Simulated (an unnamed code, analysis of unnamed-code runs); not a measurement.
# Can an added hole hop between N atoms in Si3N4 (P6_3/m)?

Question: does an added hole stay on the N atom where it is started in Si3N4 (P6_3/m), and if so, how high is the barrier for a hop to another N site nearby? Model: a cell of 56 host atoms.

Method: plane-wave PAW DFT, PBEsol+U; relaxation of all atoms of a supercell at fixed charge in a uniform background; PAW set soft_1, in the unnamed code.

## (1) Starting point

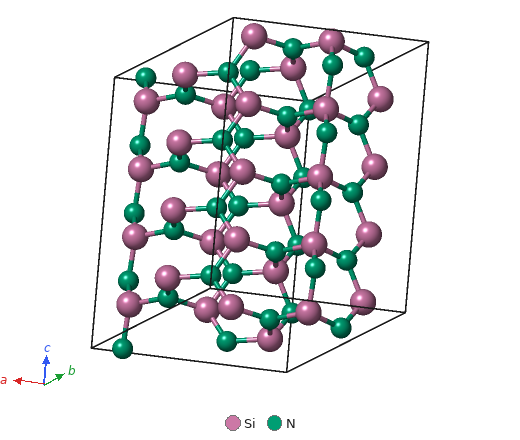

The cell as given, from a free direction (silicon pink, nitrogen teal). Some periodic images of atoms are drawn too.

The cell holds 56 atoms: 24 Si and 32 N. Its edges and angles: a = 7.624 Å, b = 7.624 Å, c = 11.641 Å, α = 90.0°, β = 90.0°, γ = 120.0°. It derives from Si3N4 (space group P6_3/m). Nearest the centre at fractional (0.332, 0.484, 0.438): Si18 at 1.04 Å, N26 at 1.39 Å, N21 at 1.39 Å, Si19 at 2.09 Å, N27 at 2.47 Å, N41 at 2.47 Å, Si16 at 2.68 Å, Si30 at 2.68 Å.

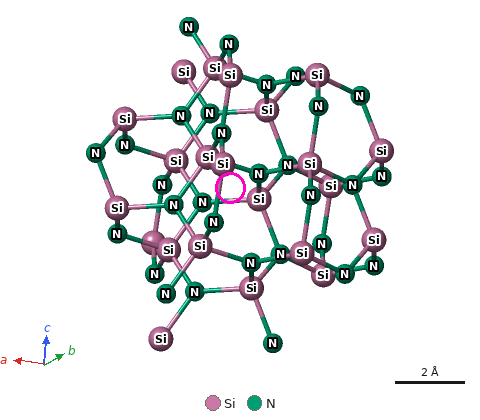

The atoms within 5 Å of the centre. A ring marks the centre wherever it is empty.

Structure file:

```xyz
56
Lattice="7.6245 0.0000 0.0000 -3.8122 6.6030 0.0000 0.0000 0.0000 11.6410" Properties=species:S:1:pos:R:3 pbc="T T T"
Si   -1.3768    5.4544    2.1827
Si    2.2124    1.5348    0.7276
Si    4.0352    3.9196    0.7276
Si   -0.2230    2.6834    2.1827
Si    1.5999    5.0681    2.1827
Si    5.1891    1.1485    0.7276
N     0.0000    4.4020    2.1827
N     3.8122    2.2010    0.7276
N     4.8445    4.4239    2.1827
N    -1.4090    6.4074    0.7276
N     2.4413    4.6195    0.7276
N     1.3710    1.9835    2.1827
N    -1.0323    2.1790    0.7276
N     5.2212    0.1956    2.1827
Si   -1.3768    5.4544    5.0929
Si    2.2124    1.5348    3.6378
Si    4.0352    3.9196    3.6378
Si   -0.2230    2.6834    5.0929
Si    1.5999    5.0681    5.0929
Si    5.1891    1.1485    3.6378
N     0.0000    4.4020    5.0929
N     3.8122    2.2010    3.6378
N     4.8445    4.4239    5.0929
N    -1.4090    6.4074    3.6378
N     2.4413    4.6195    3.6378
N     1.3710    1.9835    5.0929
N    -1.0323    2.1790    3.6378
N     5.2212    0.1956    5.0929
Si   -1.3768    5.4544    8.0032
Si    2.2124    1.5348    6.5481
Si    4.0352    3.9196    6.5481
Si   -0.2230    2.6834    8.0032
Si    1.5999    5.0681    8.0032
Si    5.1891    1.1485    6.5481
N     0.0000    4.4020    8.0032
N     3.8122    2.2010    6.5481
N     4.8445    4.4239    8.0032
N    -1.4090    6.4074    6.5481
N     2.4413    4.6195    6.5481
N     1.3710    1.9835    8.0032
N    -1.0323    2.1790    6.5481
N     5.2212    0.1956    8.0032
Si   -1.3768    5.4544   10.9135
Si    2.2124    1.5348    9.4583
Si    4.0352    3.9196    9.4583
Si   -0.2230    2.6834   10.9135
Si    1.5999    5.0681   10.9135
Si    5.1891    1.1485    9.4583
N     0.0000    4.4020   10.9135
N     3.8122    2.2010    9.4583
N     4.8445    4.4239   10.9135
N    -1.4090    6.4074    9.4583
N     2.4413    4.6195    9.4583
N     1.3710    1.9835   10.9135
N    -1.0323    2.1790    9.4583
N     5.2212    0.1956   10.9135
```

Hubbard terms: N p 7.0 eV. They were chosen, not fitted, to curb self-interaction in the shells named, the trial site's among them. The two sites are N26 and N21. The cell's shortest repeat is 7.6 Å.

## (2) The cell without the carrier

The neutral cell is relaxed first, from small random displacements, so that bond lengths and moments with the carrier can be set beside those of a relaxed cell without it.

The input, neutral.relax/input.yaml:

```yaml
crystal:
  lattice:
    - [7.62445725, 0.0, 0.0]
    - [-3.81222863, 6.60297367, 0.0]
    - [0.0, 0.0, 11.6410231]
  atoms:
    - { symbol: Si, position: [0.232445, 0.826056, 0.1875] }
    - { symbol: Si, position: [0.40639, 0.232445, 0.0625] }
    - { symbol: Si, position: [0.826056, 0.59361, 0.0625] }
    - { symbol: Si, position: [0.173944, 0.40639, 0.1875] }
    - { symbol: Si, position: [0.59361, 0.767555, 0.1875] }
    - { symbol: Si, position: [0.767555, 0.173944, 0.0625] }
    - { symbol: "N", position: [0.333333, 0.666667, 0.1875] }
    - { symbol: "N", position: [0.666667, 0.333333, 0.0625] }
    - { symbol: "N", position: [0.970384, 0.669991, 0.1875] }
    - { symbol: "N", position: [0.300393, 0.970384, 0.0625] }
    - { symbol: "N", position: [0.669991, 0.699607, 0.0625] }
    - { symbol: "N", position: [0.330009, 0.300393, 0.1875] }
    - { symbol: "N", position: [0.029616, 0.330009, 0.0625] }
    - { symbol: "N", position: [0.699607, 0.029616, 0.1875] }
    - { symbol: Si, position: [0.232445, 0.826056, 0.4375] }
    - { symbol: Si, position: [0.40639, 0.232445, 0.3125] }
    - { symbol: Si, position: [0.826056, 0.59361, 0.3125] }
    - { symbol: Si, position: [0.173944, 0.40639, 0.4375] }
    - { symbol: Si, position: [0.59361, 0.767555, 0.4375] }
    - { symbol: Si, position: [0.767555, 0.173944, 0.3125] }
    - { symbol: "N", position: [0.333333, 0.666667, 0.4375] }
    - { symbol: "N", position: [0.666667, 0.333333, 0.3125] }
    - { symbol: "N", position: [0.970384, 0.669991, 0.4375] }
    - { symbol: "N", position: [0.300393, 0.970384, 0.3125] }
    - { symbol: "N", position: [0.669991, 0.699607, 0.3125] }
    - { symbol: "N", position: [0.330009, 0.300393, 0.4375] }
    - { symbol: "N", position: [0.029616, 0.330009, 0.3125] }
    - { symbol: "N", position: [0.699607, 0.029616, 0.4375] }
    - { symbol: Si, position: [0.232445, 0.826056, 0.6875] }
    - { symbol: Si, position: [0.40639, 0.232445, 0.5625] }
    - { symbol: Si, position: [0.826056, 0.59361, 0.5625] }
    - { symbol: Si, position: [0.173944, 0.40639, 0.6875] }
    - { symbol: Si, position: [0.59361, 0.767555, 0.6875] }
    - { symbol: Si, position: [0.767555, 0.173944, 0.5625] }
    - { symbol: "N", position: [0.333333, 0.666667, 0.6875] }
    - { symbol: "N", position: [0.666667, 0.333333, 0.5625] }
    - { symbol: "N", position: [0.970384, 0.669991, 0.6875] }
    - { symbol: "N", position: [0.300393, 0.970384, 0.5625] }
    - { symbol: "N", position: [0.669991, 0.699607, 0.5625] }
    - { symbol: "N", position: [0.330009, 0.300393, 0.6875] }
    - { symbol: "N", position: [0.029616, 0.330009, 0.5625] }
    - { symbol: "N", position: [0.699607, 0.029616, 0.6875] }
    - { symbol: Si, position: [0.232445, 0.826056, 0.9375] }
    - { symbol: Si, position: [0.40639, 0.232445, 0.8125] }
    - { symbol: Si, position: [0.826056, 0.59361, 0.8125] }
    - { symbol: Si, position: [0.173944, 0.40639, 0.9375] }
    - { symbol: Si, position: [0.59361, 0.767555, 0.9375] }
    - { symbol: Si, position: [0.767555, 0.173944, 0.8125] }
    - { symbol: "N", position: [0.333333, 0.666667, 0.9375] }
    - { symbol: "N", position: [0.666667, 0.333333, 0.8125] }
    - { symbol: "N", position: [0.970384, 0.669991, 0.9375] }
    - { symbol: "N", position: [0.300393, 0.970384, 0.8125] }
    - { symbol: "N", position: [0.669991, 0.699607, 0.8125] }
    - { symbol: "N", position: [0.330009, 0.300393, 0.9375] }
    - { symbol: "N", position: [0.029616, 0.330009, 0.8125] }
    - { symbol: "N", position: [0.699607, 0.029616, 0.9375] }
basis:
  ecutwfc: 420
  xc_grid: 2
hamiltonian:
  xc: pbesol
  hubbard:
    sites: [{ species: "N", l: p, u_eff: 7.0 }]
    projectors: ortho-atomic
  pseudopotentials: { kind: paw, paw: { folder: soft_1 }, xc_functional: pbe }
kpoints:
  mp_grid: { grid: [1, 1, 1] }
scf:
  occupations: { method: fermi_dirac, width: 0.01 }
  max_iter: 120
  lower_state_search: "off"
output:
  forces: true
relax:
  f_tol: 0.02
  max_steps: 70
  random_displacement: { amplitude: 0.04, seed: 7373 }
checkpoint:
  write: "../neutral.relax.run"
  compress: false
  write_wavefunctions: true
  write_every: 100000
```

Started as:

```bash
dft run input.yaml --threads 4 --pin off --max-ram 9420MiB --backend cpu --events-out ev --progress --plain --runs-dir out
```

Numbers of over 12 decimals in the logs are rounded to 6 here.

The log of the run:

```text
[... repeated set-up lines and file paths are left out, and long positions are rounded to six places ...]
Engine: dft, aarch64-unknown-linux-gnu
Pseudopotentials: kind: paw
Pseudopotential: Si, paw, valence charge 4, recommended cutoff 420 eV (normal), soft_1/Si.paw
Pseudopotential: N, paw, valence charge 5, recommended cutoff 420 eV (normal), soft_1/N.paw
Functional definition: PBEsol
  exchange = pbesol_x
  correlation = pbesol_c
Crystal: 56 atoms, lattice volume = 586.057 Å³
Basis set: ecut = 420 eV, 11469 PW (Γ), exchange–correlation on 108×108×160 points (8 copies of the dense FFT grid, shifted against one another)
Bands: 184, of which v1, the nominal top of the filled ones, is band 128 counted from 1 (127 counted from 0)
Symmetry: 1 space group operations
k-points: 1
Non-local potential: Si, projectors of the file, l = 0: 2, l = 1: 2, l = 2: 1
Non-local potential: N, projectors of the file, l = 0: 2, l = 1: 2, l = 2: 1
PAW form: soft (Blöchl's): semilocal exchange-correlation on the pseudo side does not see the compensation charge
PAW frozen core: Si, regenerated for the run's functional, and the local potential with it (the file was generated under x = pbe(κ = 0.804, μ = 0.219515), c = pbe(β = 0.066725))
PAW frozen core: N, regenerated for the run's functional, and the local potential with it (the file was generated under x = pbe(κ = 0.804, μ = 0.219515), c = pbe(β = 0.066725))
PAW one-centre angular grid: Si, 110 points (default); XC on 64 Gauss nodes
PAW one-centre angular grid: N, 110 points (default); XC on 64 Gauss nodes
[...]
[... 1 atom left out ...]
  atom  21  N     -0.00000544    -0.00027259    -0.00007882
  [... 3 atoms left out ...]
  atom  25  N      0.00033817     0.00040478     0.00021243
  atom  26  N     -0.00030031    -0.00011066     0.00004300
  atom  27  N      0.00047571    -0.00054683    -0.00003106
  [... 2 atoms left out ...]
  atom  30  Si     0.00023250     0.00012413    -0.00024512
  [... 8 atoms left out ...]
  atom  39  N      0.00008387     0.00050477    -0.00059564
  [... 1 atom left out ...]
  atom  41  N      0.00046989    -0.00056095    -0.00017008
  [... 15 atoms left out ...]
  max |Σ_I F_I| component: 5.51e-5 eV/Å
--- Band table (eV) ---
  k-point 0: bands = ["-9.7464", "-9.0368", "-9.0368", "-8.3226", [... 176 left out ...] "16.8192", "16.8973", "16.8973", "16.8973"]
Occupation matrices written to <dir>
--- Relaxed structure (5 steps of the walk, 5 accepted, 0 SCFs on fresh bases) ---
  F+E_penalty+E_count = -26978.72450366 eV   max|allowed force component| = 9.992e-4 eV/Å
  atoms:
    - { symbol: Si, position: [0.226613, 0.820837, 0.187075] }
    - { symbol: Si, position: [0.406257, 0.226550, 0.062076] }
    [... 13 atoms left out ...]
    - { symbol: Si, position: [0.406260, 0.226554, 0.312075] }
    [... 1 atom left out ...]
    - { symbol: Si, position: [0.180188, 0.406200, 0.437074] }
    - { symbol: Si, position: [0.594828, 0.774418, 0.437075] }
    [... 1 atom left out ...]
    - { symbol: N, position: [0.333877, 0.667152, 0.437075] }
    [... 3 atoms left out ...]
    - { symbol: N, position: [0.669167, 0.704917, 0.312075] }
    - { symbol: N, position: [0.331913, 0.296044, 0.437075] }
    - { symbol: N, position: [0.036352, 0.331864, 0.312075] }
    [... 2 atoms left out ...]
    - { symbol: Si, position: [0.406259, 0.226552, 0.562076] }
    [... 8 atoms left out ...]
    - { symbol: N, position: [0.669167, 0.704918, 0.562077] }
    [... 1 atom left out ...]
    - { symbol: N, position: [0.036350, 0.331861, 0.562075] }
    [... 15 atoms left out ...]
[key lines of the parts left out:]
SCF converged after 5 iterations
Free energy (F): -26978.724504 eV
Fermi energy:    9.195626 eV
```

The job ended after 13 s (4 threads of Arm Neoverse V2, shared host; peak memory 0.66 GiB; 45 s of CPU time).

The largest displacement from an ideal site is 0.046 Å.

(Continued in part 2 of 3.)

[Logs are printed without paths, hosts, clocks, repeated set-up lines and the standing remarks that a program may print on its own settings, such as how far it seeks lower states.]

[Hosts, paths, dates, database ids (printed as entryN), source tags and the programs' standing remarks are cut or masked in the printed files.]
